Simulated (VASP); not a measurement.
## SnC3: single-point calculation (part 1 of 2)

SnC3 (4 atoms in the cell), computed with DFT, PBE, plane waves, PAW (VASP 6.6.1).

The structure was built on a prototype by a generator. It belongs to a series of runs on one base structure; here: strained and displaced.

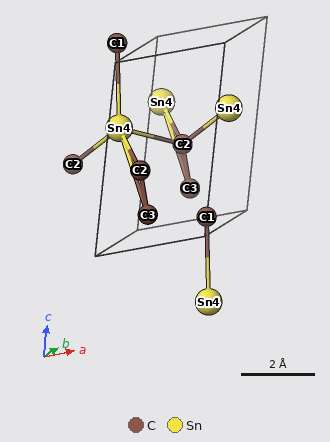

The structure (ball-and-stick view of the cell of the calculation, set on other vectors, seen slightly off an axis; bonded neighbours outside the cell are drawn too; atoms are numbered from 1 in the order of the input).

**INCAR**
```
ENCUT = 520.000000
SIGMA = 0.020000
EDIFF = 1.00e-07
GGA = PE
PREC = Accurate
IBRION = -1
ISIF = 2
ISMEAR = -1
NBANDS = 21
NELM = 120
NSW = 0
LASPH = .TRUE.
LCHARG = .TRUE.
LELF = .TRUE.
LWAVE = .FALSE.
LREAL = .FALSE.
```

**KPOINTS**
```
KPOINTS created by Atomic Simulation Environment
0
Gamma
8 8 8
0 0 0
```

**POSCAR**
```
C  Sn
 1.0000000000000000
     1.5308999999999999    0.8758000000000000    5.0994999999999999
    -1.5640000000000001    0.9140000000000000    5.1029000000000000
     0.0166000000000000   -1.8481000000000001    5.1113999999999997
 C   Sn
   3   1
Cartesian
  0.1774629900000000 -1.6342193199999999  5.6065770399999995
  0.0067478599999999  0.1098333700000001  7.4098157200000001
  0.0084269800000000  0.1531600400000000  6.1376054099999990
 -0.2250863000000002 -0.1958248800000000 13.5075515599999996
```

Command:
```bash
mpirun -np 1 vasp_std
```

**OSZICAR**
```
N       E                     dE             d eps       ncg     rms          rms(c)
DAV:   1     0.202693400994E+03    0.20269E+03   -0.12804E+04 11589   0.177E+03
DAV:   2    -0.298565150718E+01   -0.20568E+03   -0.19520E+03 11729   0.455E+02
DAV:   3    -0.260233742751E+02   -0.23038E+02   -0.22543E+02 13179   0.119E+02
DAV:   4    -0.267926263461E+02   -0.76925E+00   -0.76735E+00 12653   0.223E+01
DAV:   5    -0.268093656775E+02   -0.16739E-01   -0.16738E-01 13984   0.354E+00    0.107E+01
DAV:   6    -0.233031015620E+02    0.35063E+01   -0.91421E+00 16765   0.385E+01    0.441E+00
DAV:   7    -0.232778583870E+02    0.25243E-01   -0.15722E+00 12165   0.745E+00    0.272E+00
DAV:   8    -0.232509711635E+02    0.26887E-01   -0.10080E-01 14685   0.290E+00    0.116E+00
DAV:   9    -0.232478468130E+02    0.31244E-02   -0.16988E-02 12475   0.920E-01    0.199E-01
DAV:  10    -0.232477835557E+02    0.63257E-04   -0.33106E-03 15695   0.511E-01    0.966E-02
DAV:  11    -0.232478646528E+02   -0.81097E-04   -0.63349E-04 12262   0.167E-01    0.383E-02
DAV:  12    -0.232479024457E+02   -0.37793E-04   -0.82935E-05 14436   0.615E-02    0.168E-02
DAV:  13    -0.232479089228E+02   -0.64772E-05   -0.12674E-05 12445   0.256E-02    0.429E-03
DAV:  14    -0.232479095455E+02   -0.62262E-06   -0.14433E-06 13305   0.910E-03    0.122E-03
DAV:  15    -0.232479094919E+02    0.53542E-07   -0.16504E-07 11670   0.303E-03
   1 F= -.23247909E+02 E0= -.23247449E+02  d E =-.921774E-03
```

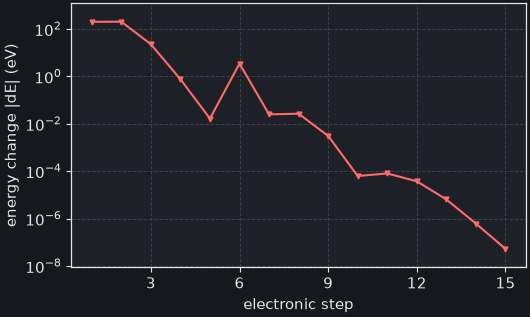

Convergence of the self-consistent field: energy change |dE| against the electronic step. It takes 15 electronic steps. The density is held fixed in the first few steps, and dE rises again when its update begins.

**Parts of OUTCAR**
```
k-points           NKPTS =    260   k-points in BZ     NKDIM =    260   number of bands    NBANDS=     21

   NELECT =      26.0000    total number of electrons

   dimension x,y,z NGX =    40 NGY =   40 NGZ =   40
   dimension x,y,z NGXF=    80 NGYF=   80 NGZF=   80

  energy-cutoff  :      520.00
  volume of cell :       43.33
      direct lattice vectors                 reciprocal lattice vectors
     1.530900000  0.875800000  5.099500000     0.325486606  0.186462546  0.066361145
    -1.564000000  0.914000000  5.102900000    -0.320835069  0.178648850  0.065635012
     0.016600000 -1.848100000  5.111400000    -0.004427295 -0.364380203  0.063908604

 k-points in reciprocal lattice and weights: KPOINTS created by Atomic Simulation Env
   0.00000000  0.00000000  0.00000000       0.002
   0.12500000  0.00000000  0.00000000       0.004
   0.25000000  0.00000000  0.00000000       0.004
   0.37500000  0.00000000  0.00000000       0.004
   0.50000000  0.00000000  0.00000000       0.002
  -0.00000000  0.12500000  0.00000000       0.004
   0.12500000  0.12500000  0.00000000       0.004
   0.25000000  0.12500000  0.00000000       0.004
   0.37500000  0.12500000  0.00000000       0.004
   0.50000000  0.12500000  0.00000000       0.004
  -0.37500000  0.12500000 -0.00000000       0.004
  -0.25000000  0.12500000  0.00000000       0.004
  -0.12500000  0.12500000  0.00000000       0.004
  -0.00000000  0.25000000  0.00000000       0.004
   0.12500000  0.25000000  0.00000000       0.004
   0.25000000  0.25000000  0.00000000       0.004
   0.37500000  0.25000000  0.00000000       0.004
   0.50000000  0.25000000  0.00000000       0.004
  -0.37500000  0.25000000  0.00000000       0.004
  -0.25000000  0.25000000  0.00000000       0.004
  -0.12500000  0.25000000  0.00000000       0.004
  -0.00000000  0.37500000  0.00000000       0.004
   0.12500000  0.37500000  0.00000000       0.004
   0.25000000  0.37500000  0.00000000       0.004
   0.37500000  0.37500000  0.00000000       0.004
   0.50000000  0.37500000  0.00000000       0.004
  -0.37500000  0.37500000 -0.00000000       0.004
  -0.25000000  0.37500000  0.00000000       0.004
  -0.12500000  0.37500000  0.00000000       0.004
  -0.00000000  0.50000000  0.00000000       0.002
   0.12500000  0.50000000  0.00000000       0.004
   0.25000000  0.50000000  0.00000000       0.004
   0.37500000  0.50000000  0.00000000       0.004
   0.50000000  0.50000000  0.00000000       0.002
   0.00000000 -0.00000000  0.12500000       0.004
   0.12500000 -0.00000000  0.12500000       0.004
   0.25000000  0.00000000  0.12500000       0.004
   0.37500000  0.00000000  0.12500000       0.004
   0.50000000  0.00000000  0.12500000       0.004
  -0.37500000 -0.00000000  0.12500000       0.004
  -0.25000000 -0.00000000  0.12500000       0.004
  -0.12500000 -0.00000000  0.12500000       0.004
  -0.00000000  0.12500000  0.12500000       0.004
   0.12500000  0.12500000  0.12500000       0.004
   0.25000000  0.12500000  0.12500000       0.004
   0.37500000  0.12500000  0.12500000       0.004
   0.50000000  0.12500000  0.12500000       0.004
  -0.37500000  0.12500000  0.12500000       0.004
  -0.25000000  0.12500000  0.12500000       0.004
  -0.12500000  0.12500000  0.12500000       0.004
   0.00000000  0.25000000  0.12500000       0.004
   0.12500000  0.25000000  0.12500000       0.004
   0.25000000  0.25000000  0.12500000       0.004
   0.37500000  0.25000000  0.12500000       0.004
   0.50000000  0.25000000  0.12500000       0.004
  -0.37500000  0.25000000  0.12500000       0.004
  -0.25000000  0.25000000  0.12500000       0.004
  -0.12500000  0.25000000  0.12500000       0.004
  -0.00000000  0.37500000  0.12500000       0.004
   0.12500000  0.37500000  0.12500000       0.004
   0.25000000  0.37500000  0.12500000       0.004
   0.37500000  0.37500000  0.12500000       0.004
   0.50000000  0.37500000  0.12500000       0.004
  -0.37500000  0.37500000  0.12500000       0.004
  -0.25000000  0.37500000  0.12500000       0.004
  -0.12500000  0.37500000  0.12500000       0.004
  -0.00000000  0.50000000  0.12500000       0.004
   0.12500000  0.50000000  0.12500000       0.004
   0.25000000  0.50000000  0.12500000       0.004
   0.37500000  0.50000000  0.12500000       0.004
   0.50000000  0.50000000  0.12500000       0.004
  -0.37500000  0.50000000  0.12500000       0.004
  -0.25000000  0.50000000  0.12500000       0.004
  -0.12500000  0.50000000  0.12500000       0.004
   0.00000000 -0.37500000  0.12500000       0.004
   0.12500000 -0.37500000  0.12500000       0.004
   0.25000000 -0.37500000  0.12500000       0.004
   0.37500000 -0.37500000  0.12500000       0.004
   0.50000000 -0.37500000  0.12500000       0.004
  -0.37500000 -0.37500000  0.12500000       0.004
  -0.25000000 -0.37500000  0.12500000       0.004
  -0.12500000 -0.37500000  0.12500000       0.004
   0.00000000 -0.25000000  0.12500000       0.004
   0.12500000 -0.25000000  0.12500000       0.004
   0.25000000 -0.25000000  0.12500000       0.004
   0.37500000 -0.25000000  0.12500000       0.004
   0.50000000 -0.25000000  0.12500000       0.004
  -0.37500000 -0.25000000  0.12500000       0.004
  -0.25000000 -0.25000000  0.12500000       0.004
  -0.12500000 -0.25000000  0.12500000       0.004
   0.00000000 -0.12500000  0.12500000       0.004
   0.12500000 -0.12500000  0.12500000       0.004
   0.25000000 -0.12500000  0.12500000       0.004
   0.37500000 -0.12500000  0.12500000       0.004
   0.50000000 -0.12500000  0.12500000       0.004
  -0.37500000 -0.12500000  0.12500000       0.004
  -0.25000000 -0.12500000  0.12500000       0.004
  -0.12500000 -0.12500000  0.12500000       0.004
   0.00000000 -0.00000000  0.25000000       0.004
   0.12500000 -0.00000000  0.25000000       0.004
   0.25000000 -0.00000000  0.25000000       0.004
   0.37500000  0.00000000  0.25000000       0.004
   0.50000000  0.00000000  0.25000000       0.004
  -0.37500000 -0.00000000  0.25000000       0.004
  -0.25000000 -0.00000000  0.25000000       0.004
  -0.12500000 -0.00000000  0.25000000       0.004
  -0.00000000  0.12500000  0.25000000       0.004
   0.12500000  0.12500000  0.25000000       0.004
   0.25000000  0.12500000  0.25000000       0.004
   0.37500000  0.12500000  0.25000000       0.004
   0.50000000  0.12500000  0.25000000       0.004
  -0.37500000  0.12500000  0.25000000       0.004
  -0.25000000  0.12500000  0.25000000       0.004
  -0.12500000  0.12500000  0.25000000       0.004
  -0.00000000  0.25000000  0.25000000       0.004
   0.12500000  0.25000000  0.25000000       0.004
   0.25000000  0.25000000  0.25000000       0.004
   0.37500000  0.25000000  0.25000000       0.004
   0.50000000  0.25000000  0.25000000       0.004
  -0.37500000  0.25000000  0.25000000       0.004
  -0.25000000  0.25000000  0.25000000       0.004
  -0.12500000  0.25000000  0.25000000       0.004
   0.00000000  0.37500000  0.25000000       0.004
   0.12500000  0.37500000  0.25000000       0.004
   0.25000000  0.37500000  0.25000000       0.004
   0.37500000  0.37500000  0.25000000       0.004
   0.50000000  0.37500000  0.25000000       0.004
  -0.37500000  0.37500000  0.25000000       0.004
  -0.25000000  0.37500000  0.25000000       0.004
  -0.12500000  0.37500000  0.25000000       0.004
   0.00000000  0.50000000  0.25000000       0.004
   0.12500000  0.50000000  0.25000000       0.004
   0.25000000  0.50000000  0.25000000       0.004
   0.37500000  0.50000000  0.25000000       0.004
   0.50000000  0.50000000  0.25000000       0.004
  -0.37500000  0.50000000  0.25000000       0.004
  -0.25000000  0.50000000  0.25000000       0.004
  -0.12500000  0.50000000  0.25000000       0.004
   0.00000000 -0.37500000  0.25000000       0.004
   0.12500000 -0.37500000  0.25000000       0.004
   0.25000000 -0.37500000  0.25000000       0.004
   0.37500000 -0.37500000  0.25000000       0.004
   0.50000000 -0.37500000  0.25000000       0.004
  -0.37500000 -0.37500000  0.25000000       0.004
  -0.25000000 -0.37500000  0.25000000       0.004
  -0.12500000 -0.37500000  0.25000000       0.004
   0.00000000 -0.25000000  0.25000000       0.004
   0.12500000 -0.25000000  0.25000000       0.004
   0.25000000 -0.25000000  0.25000000       0.004
   0.37500000 -0.25000000  0.25000000       0.004
   0.50000000 -0.25000000  0.25000000       0.004
  -0.37500000 -0.25000000  0.25000000       0.004
  -0.25000000 -0.25000000  0.25000000       0.004
  -0.12500000 -0.25000000  0.25000000       0.004
   0.00000000 -0.12500000  0.25000000       0.004
   0.12500000 -0.12500000  0.25000000       0.004
   0.25000000 -0.12500000  0.25000000       0.004
   0.37500000 -0.12500000  0.25000000       0.004
   0.50000000 -0.12500000  0.25000000       0.004
  -0.37500000 -0.12500000  0.25000000       0.004
  -0.25000000 -0.12500000  0.25000000       0.004
  -0.12500000 -0.12500000  0.25000000       0.004
   0.00000000 -0.00000000  0.37500000       0.004
   0.12500000  0.00000000  0.37500000       0.004
   0.25000000  0.00000000  0.37500000       0.004
   0.37500000  0.00000000  0.37500000       0.004
   0.50000000  0.00000000  0.37500000       0.004
  -0.37500000 -0.00000000  0.37500000       0.004
  -0.25000000 -0.00000000  0.37500000       0.004
  -0.12500000 -0.00000000  0.37500000       0.004
   0.00000000  0.12500000  0.37500000       0.004
   0.12500000  0.12500000  0.37500000       0.004
   0.25000000  0.12500000  0.37500000       0.004
   0.37500000  0.12500000  0.37500000       0.004
   0.50000000  0.12500000  0.37500000       0.004
  -0.37500000  0.12500000  0.37500000       0.004
  -0.25000000  0.12500000  0.37500000       0.004
  -0.12500000  0.12500000  0.37500000       0.004
  -0.00000000  0.25000000  0.37500000       0.004
   0.12500000  0.25000000  0.37500000       0.004
   0.25000000  0.25000000  0.37500000       0.004
   0.37500000  0.25000000  0.37500000       0.004
   0.50000000  0.25000000  0.37500000       0.004
  -0.37500000  0.25000000  0.37500000       0.004
  -0.25000000  0.25000000  0.37500000       0.004
  -0.12500000  0.25000000  0.37500000       0.004
  -0.00000000  0.37500000  0.37500000       0.004
   0.12500000  0.37500000  0.37500000       0.004
```

Run time: the PBE single point behind this (4 atoms in its input) took 3.1 min on one MPI rank of Intel Xeon 6975P-C. The host was shared, so the time is rough.
